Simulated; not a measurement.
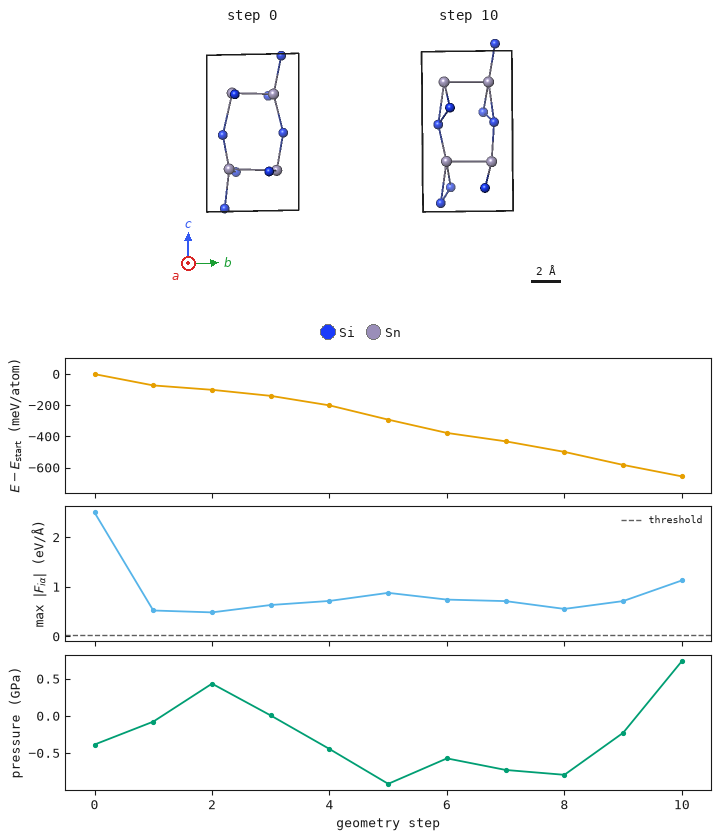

First and last geometry of a relaxation of crystalline Si2Sn (a generated structure, set up in P1) (coarse preliminary run), with the history of the run. Style: ball-and-stick. Shown: the cell of the calculation, along the a axis.

The calculation used an electronic-structure code, DFT PBE, scalar-relativistic, plane waves, PAW. (plane-wave cutoff 420 eV; k-point mesh 4 × 4 × 2; occupations gaussian; smearing width 0.2 eV; no spin polarisation; cell and atoms relaxed; force threshold 0.025 eV/Å; at most 60 steps)

**What do the curves and the structures tell?**

The run was cut off at its time limit before the relaxation converged, so the last structure is only a point on the way. A Si atom moves most relative to the cell: 1.28 Å along [−1 0 −3]. Largest moves by element: Si 1.28 Å, Sn 0.70 Å. The drawn cell changes as follows: a 5.434 → 4.174 Å (−23.2 %), b 6.339 → 6.222 Å (−1.8 %), c 10.823 → 11.064 Å (+2.2 %), α 88.8° → 89.8°, γ 89.3° → 88.9°; the volume changes by −22.9 %. Some distances before and after: Si–Si 3.980 → 2.226 Å, Si–Si 3.894 → 2.356 Å, Si–Si 4.128 → 2.624 Å, Si–Si 3.891 → 2.419 Å. New bonds form: Si–Si (3.98 → 2.23 Å). Bond angles that change, for instance: Sn–Si–Sn 163.9° → 89.2°, Si–Sn–Si 163.9° → 89.2°, Sn–Si–Sn 171.6° → 97.8°. The space group stays P1 (No. 1). The energy falls by 656 meV per atom in 10 geometry steps. The largest force component goes from 2.5 to 1.1 eV/Å. The pressure goes from −0.39 to 0.74 GPa. Cost: 8.4 min on 1 thread of Arm Neoverse V1, on a shared host, peak memory 0.66 GiB.

```json
{"step": "0", "E − E(0), meV/atom": "0.00", "largest force component, eV/Å": "2.5001", "pressure, GPa": "-0.39", "volume, Å³/atom": "31.058"}
{"step": "1", "E − E(0), meV/atom": "-72.52", "largest force component, eV/Å": "0.5238", "pressure, GPa": "-0.08", "volume, Å³/atom": "29.639"}
{"step": "2", "E − E(0), meV/atom": "-100.72", "largest force component, eV/Å": "0.4857", "pressure, GPa": "0.44", "volume, Å³/atom": "28.659"}
{"step": "3", "E − E(0), meV/atom": "-139.57", "largest force component, eV/Å": "0.6345", "pressure, GPa": "0.01", "volume, Å³/atom": "28.326"}
{"step": "4", "E − E(0), meV/atom": "-200.60", "largest force component, eV/Å": "0.7166", "pressure, GPa": "-0.45", "volume, Å³/atom": "27.797"}
{"step": "5", "E − E(0), meV/atom": "-292.09", "largest force component, eV/Å": "0.8796", "pressure, GPa": "-0.91", "volume, Å³/atom": "27.027"}
{"step": "6", "E − E(0), meV/atom": "-377.35", "largest force component, eV/Å": "0.7434", "pressure, GPa": "-0.57", "volume, Å³/atom": "26.071"}
{"step": "7", "E − E(0), meV/atom": "-431.25", "largest force component, eV/Å": "0.7129", "pressure, GPa": "-0.73", "volume, Å³/atom": "25.766"}
{"step": "8", "E − E(0), meV/atom": "-498.98", "largest force component, eV/Å": "0.5555", "pressure, GPa": "-0.79", "volume, Å³/atom": "25.298"}
{"step": "9", "E − E(0), meV/atom": "-582.61", "largest force component, eV/Å": "0.7137", "pressure, GPa": "-0.23", "volume, Å³/atom": "24.572"}
{"step": "10", "E − E(0), meV/atom": "-656.16", "largest force component, eV/Å": "1.1299", "pressure, GPa": "0.74", "volume, Å³/atom": "23.942"}
```
